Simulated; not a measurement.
**Nudged elastic band of AlNH₄TeO (part 2 of 2)**

Continued. System: AlNH₄TeO. Method: RHF/def2-mTZVP. The run did not end well. One setting was made poor on purpose. It belongs to a series of runs on one base structure; here: band between the two ends.

Geometry of the input (Å):
```
N  -0.3034  1.6138  -0.2096
Al 0.3395  -0.1009  0.0603
O  2.1038  -0.4189  -0.1640
Te -1.1851  -2.0255  0.7475
H  -1.0876  1.5688  -0.9737
H  -0.8322  1.9542  0.6616
H  2.5506  -0.2555  0.7505
H  -1.4936  -2.3931  -0.9285
```

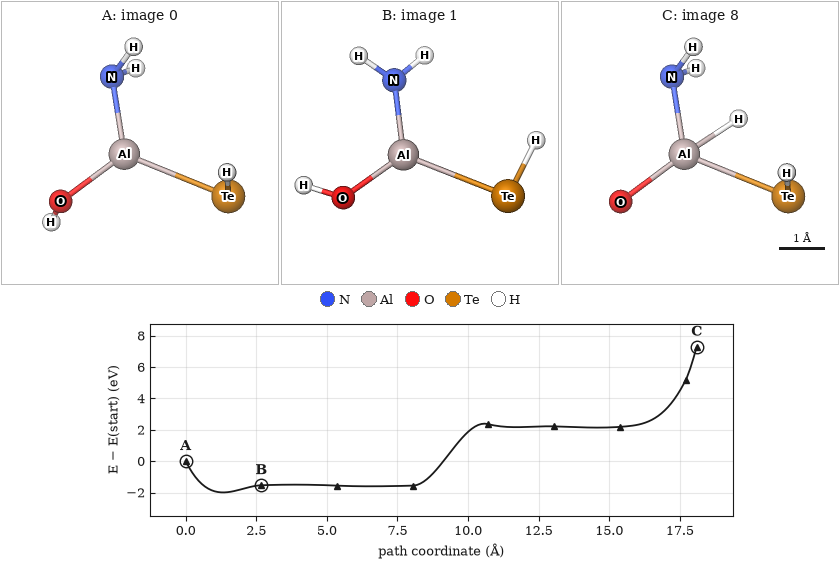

**Figure 1.** Images of the last band (counted from 0; ball-and-stick, seen at a tilt) above the energy along the path; the line is a cubic interpolation that uses the forces. No image lies above both ends; the end is 7.293 eV above the start. The path is 18.10 Å long. The band had not converged after 60 iterations. The end points carry forces over 0.1 eV/Å, so they aren't fully relaxed minima and the barriers are approximate.

```
Unfinished report: {"positions_ang":[[-0.33907850290141495,1.4996608899692805,-0.230656493838282],[0.6203439884142544,-0.06165334548423569,-0.07698551761186484],[2.298122908946879,-0.344459000981402,-0.3175136726213213],[-0.9470943301376198,-1.9643744445160094,0.8447729275908918],[-1.1643474951946378,1.4911193689263755,-0.8994505110397883],[-0.6983963374808604,1.9345460883573815,0.6537281829020699],[-0.9513427432788698,0.0009854894832517502,0.5414413127825551],[-1.4636174883677298,-2.2663275557546436,-0.7477187281642607]],"unchecked":["starts","cluster_reference","orbital_swaps","neighbouring_geometries","increment"],"mean_field":{"relativity":"none","state":{"energy":{"ev":-17428.615260518098,"hartree":-640.4897972843168},"converged":true,"gradient_ev":0.00002701642489755185,"stability":{"kind":"minimum","curvature_ev":19.423466404755715},"curvature_floor_ev":0.00030000000000000003,"spin_squared":2.1316282072803006e-14},"others":[],"fillings":{"estimated":0,"unestimated":0,"tried":0,"untried":0,"excluded_magnetic_sites":0},"n_dropped_functions":0,"n_trapped_functions":0,"passes":{"evaluations":4,"products":30},"factors":{"origin":"Cholesky decomposition","count":1218,"bound_ev":0.0007252005381719716},"gradient_stop_ev":0.00009,"reference_kind":"stationary","symmetry":{"irreps":["A"],"axes":[[0.9956120100886854,0.01617681548044265,0.09216851961531752],[-0.013046867653193133,0.9993208817424404,-0.0344609134810948],[-0.09266339412954569,0.03310718886319329,0.9951469285658119]],"occupied":[{"A":28},{"A":28}]},"held":{"pivots":1218,"left_out":2,"joined":0},"density_repulsion":{"missed_ev":0.000012642669718353386,"excess_ev":2.366361998926745e-9,"most_excess_ev":0.0001512,"are_drawn_again":false,"n_first_factors":1218,"energy_change_ev":0.0,"n_dropped_ends":0}},"factors":{"origin":"Cholesky decomposition","count":1218,"bound_ev":0.0007252005381719716},"n_frozen":0,"n_occupied":[28,28],"n_virtual":[85,85],"reference":{"ev":-17428.615260518098,"hartree":-640.4897972843168},"total":{"ev":-17428.615260518098,"hartree":-640.4897972843168},"forces_ev_per_angstrom":[[-3.5329194706659828,-0.6801367734378032,0.9143506592560926],[8.019140319457229,0.5483611240679054,-1.976799253310143],[-4.798347679812163,0.45333136506918925,0.7539555389009354],[-0.8234089126799218,0.39849124008859066,-0.3561998043319522],[1.906310588950969,0.368834872342193,1.3713931670527655],[0.8440284756604969,-0.24160105081609534,-1.7688796869124677],[-1.7537012362382598,-1.1283124451401192,0.37394004961456995],[0.13889791532573617,0.2810316678254876,0.6882393297297984]],"charge_distribution":{"dipole_moment_e_ang":[-2.0972232426162196,-0.23043972228048348,0.4400252328970363],"mulliken_charges_e":[-0.9647305799581476,1.085898522571945,-0.8956882544483857,-0.19567245285287882,0.35000466193219526,0.35064165627926525,0.13649188993745798,0.13305455653859133],"lowdin_charges_e":[-0.5112619781553285,0.4539493529723355,-0.8265652987554883,0.15588391068414253,0.21610466043998156,0.21574085302910917,0.21631748595499545,0.07983101383028113]},"n_threads":2,"memory_gib":2.556818182580173,"seconds":{"hamiltonian":1.353776595,"orbitals":0.0,"second_order":0.0,"solver_start":0.0,"cycles":0.0,"cycle":0.0,"perturbative":0.0,"full_ci_increment":0.0,"forces":0.0}}
this run last wrote the band of iteration 60 to [file]
Error: NEB band did not converge after 60 iterations: max|band force component| = 6.85e0 eV/Å (threshold 5.0e-2); raise `neb.max_iterations` in a new run, which can start from the last band evaluated (`neb.initial_path`, with `crystal.atoms` and `neb.final_atoms` set to its first and last images), add images, or start from endpoints closer to local minima. Where this run's directory can be resumed (`checkpoint.write`), a resume goes on for up to `neb.max_iterations` more; to start a new run from the last band, take its images' positions from the `neb_iteration` event of iteration 60 (`data.images[].positions_ang`), in the event stream of the run that computed that iteration (not this run's, if it was resumed behind it). With `checkpoint.write`, `steps/00-neb/state/checkpoint.json` in the run directory holds the last saved band, under `neb.evaluated.images[].positions_ang` (a band under a hybrid functional on support functions is neither saved nor resumed: `neb.initial_path` says where its path is): check the last entry of `neb.iterations` there, which is earlier than 60 if that iteration was not saved or its write failed. If the band's step has no `state` directory and holds `state.next`, a write was cut short, and the file is under `state.next` instead (behind a loss of power it can be under `state.prev`)
this run wrote the band of iteration 60 to [file] as well, whether or not its events were kept: a new run's `neb.initial_path` can list its `images[].positions_ang`
a run's events are kept only if it was started with --events-out <file>, and are in that file
```

The last band as extended XYZ (Å, eV, eV/Å)
```
8
Properties=species:S:1:pos:R:3:forces:R:3 image=0 energy=-17433.79783
N    -0.3034    1.6138   -0.2096   -3.2924  -0.6212   0.1328
Al    0.3395   -0.1009    0.0603    2.1897   0.7825  -0.8309
O     2.1038   -0.4189   -0.1640   -1.0404   1.1150   3.9821
Te   -1.1851   -2.0255    0.7475   -0.4583  -0.6137  -1.0412
H    -1.0876    1.5688   -0.9737    2.2555   0.3753   2.2115
H    -0.8322    1.9542    0.6616    1.2413  -0.6549  -2.2015
H     2.5506   -0.2555    0.7505   -1.1384  -0.6757  -3.4334
H    -1.4936   -2.3931   -0.9285    0.2430   0.2928   1.1806
8
Properties=species:S:1:pos:R:3:forces:R:3 image=1 energy=-17435.33496
N    -0.4265    1.1731   -0.2144    0.0558   0.0636  -0.0099
Al    0.4111   -0.3423    0.1070   -0.0203   0.0468   0.0041
O     1.9928   -0.3210    0.6830    0.0388  -0.0367  -0.1196
Te   -0.7558   -2.5616   -0.3919   -0.0732   0.0889   0.1813
H    -1.4151    1.2954   -0.2710    0.0639   0.0422  -0.1432
H     0.0495    2.0143   -0.4729   -0.1728   0.0059   0.1657
H     2.4639    0.4647    0.9100   -0.0185  -0.1093   0.0046
H    -2.2279   -1.7797   -0.4056    0.1262  -0.1014  -0.0829
8
Properties=species:S:1:pos:R:3:forces:R:3 image=2 energy=-17435.35787
N    -0.5562    1.5481   -0.1127    0.0014   0.0075  -0.0064
Al    0.1840   -0.0135    0.1807   -0.0246   0.0335   0.0169
O     1.8593   -0.0770    0.2800   -0.0048  -0.0171  -0.0261
Te   -1.3439   -2.0689    0.4926   -0.0019   0.0109   0.0006
H    -1.5363    1.6893   -0.2377    0.0653   0.0401  -0.0062
H    -0.0548    2.4042   -0.2272   -0.0593  -0.0178   0.0225
H     2.3813   -0.8239    0.5159   -0.0149  -0.0191  -0.0063
H    -0.8414   -2.7153   -0.9475    0.0388  -0.0380   0.0049
8
Properties=species:S:1:pos:R:3:forces:R:3 image=3 energy=-17435.35940
N    -0.5089    1.6815   -0.0292    0.5367  -1.1643  -0.0412
Al    0.0927    0.0193    0.0166    0.0922   0.0792   0.0125
O     1.7331   -0.2103   -0.3013   -0.3809   0.1925   0.0068
Te   -1.6124   -1.8458    0.5135    0.1658   0.0668  -0.0367
H     0.0030    2.3616   -0.5453   -0.3138   0.5055   0.2165
H    -1.3667    1.9800    0.3690   -0.0964   0.5004  -0.1961
H     2.2551   -0.9835   -0.3946   -0.0134  -0.1829  -0.0047
H    -0.5040   -3.0600    0.3153    0.0098   0.0030   0.0428
8
Properties=species:S:1:pos:R:3:forces:R:3 image=4 energy=-17431.43300
N    -0.5051    1.7707   -0.2726    0.4078   0.0189  -0.3214
Al    0.6496    0.4405   -0.1548   -0.3333   0.4000  -0.1156
O     2.0173   -0.3145   -0.4007    0.3368   0.0722  -0.0954
Te   -0.5354   -1.7893    1.0208    0.3460  -0.5898   0.1876
H    -0.3236    2.4518   -0.9832   -0.1294   0.1491   0.0976
H    -1.1541    2.1398    0.3851   -0.0830  -0.1209   0.0572
H     1.0539   -2.2265    0.6917   -0.5412  -0.0715   0.1825
H    -1.1107   -2.5296   -0.3422   -0.0037   0.1419   0.0075
8
Properties=species:S:1:pos:R:3:forces:R:3 image=5 energy=-17431.57933
N    -0.4109    1.8911   -0.2282    0.1247  -0.1817  -0.1112
Al    0.4138    0.4038   -0.6845    0.0482   0.0951   0.3257
O     1.5329   -0.5203   -1.3110   -0.0009   0.0135  -0.1860
Te   -1.0465   -1.8044    0.6799   -0.0026  -0.0207   0.0170
H    -0.1170    2.7829   -0.5694   -0.0950   0.0257   0.0679
H    -1.1344    1.9910    0.4498   -0.0160   0.0592  -0.0583
H     0.0470   -2.0153    1.8996   -0.0268   0.1194   0.0224
H    -0.1054   -2.6703   -0.3511   -0.0318  -0.1104  -0.0776
8
Properties=species:S:1:pos:R:3:forces:R:3 image=6 energy=-17431.60998
N    -0.2600    1.6128   -0.2822    0.0298  -0.1544   0.0665
Al    0.7938    0.2309   -0.5903    0.1519   0.1835  -0.1252
O     1.9802   -0.5524   -1.2894   -0.1241  -0.0415   0.0139
Te   -0.3358   -1.8157    1.0497    0.0702   0.0192   0.0214
H    -0.3607    2.3914   -0.8973    0.0785   0.0687   0.0061
H    -0.7530    1.7844    0.5677   -0.0690   0.0274  -0.0733
H    -1.7029   -1.0309    1.5420   -0.1372  -0.1086   0.0706
H    -1.0946   -2.4466   -0.2738   -0.0002   0.0057   0.0200
8
Properties=species:S:1:pos:R:3:forces:R:3 image=7 energy=-17428.61526
N    -0.3391    1.4997   -0.2307   -3.5329  -0.6801   0.9144
Al    0.6203   -0.0617   -0.0770    8.0191   0.5484  -1.9768
O     2.2981   -0.3445   -0.3175   -4.7983   0.4533   0.7540
Te   -0.9471   -1.9644    0.8448   -0.8234   0.3985  -0.3562
H    -1.1643    1.4911   -0.8995    1.9063   0.3688   1.3714
H    -0.6984    1.9345    0.6537    0.8440  -0.2416  -1.7689
H    -0.9513    0.0010    0.5414   -1.7537  -1.1283   0.3739
H    -1.4636   -2.2663   -0.7477    0.1389   0.2810   0.6882
8
Properties=species:S:1:pos:R:3:forces:R:3 image=8 energy=-17426.50480
N    -0.3034    1.6138   -0.2096   -5.7280  -1.1962   1.0778
Al    0.3395   -0.1009    0.0603   11.9944  -0.7398  -2.4327
O     2.1038   -0.4189   -0.1640   -6.1611   0.7176   0.8535
Te   -1.1851   -2.0255    0.7475   -1.2086   0.0109  -0.6272
H    -1.0876    1.5688   -0.9737    2.3386   0.7439   1.9968
H    -0.8322    1.9542    0.6616    1.4768   0.3126  -2.2051
H    -1.0993    0.2066    0.5152   -2.8677  -0.3782   0.1427
H    -1.4936   -2.3931   -0.9285    0.1556   0.5292   1.1942
```

What the run reported

| quantity | value |
| --- | --- |
| outcome | not converged |
| highest image above the start (band not converged) | 5.183 eV |
| highest image above the end | −2.111 eV |
| wall time | 9 min (CPU time 17 min) |
| peak memory | 0.33 GiB |

Diagnosis

The run did not converge: “NEB band did not converge after 60 iterations: max|band force component| = 6.85e0 eV/Å (threshold 5.0e-2); raise `neb.max_iterations` in a new run, which can start from the last band evaluated (`neb.initial_path`, with `crystal.atoms` and `neb.final_atoms` set to its first and last images), add images, or start from endpoints closer to local minima …” Its last values aren't those of a finished run. A deliberately poor setting: ends not relaxed.

Hardware used: 2 threads of Intel Xeon 6975P-C (Granite Rapids). The host was shared, and the program was a development build.
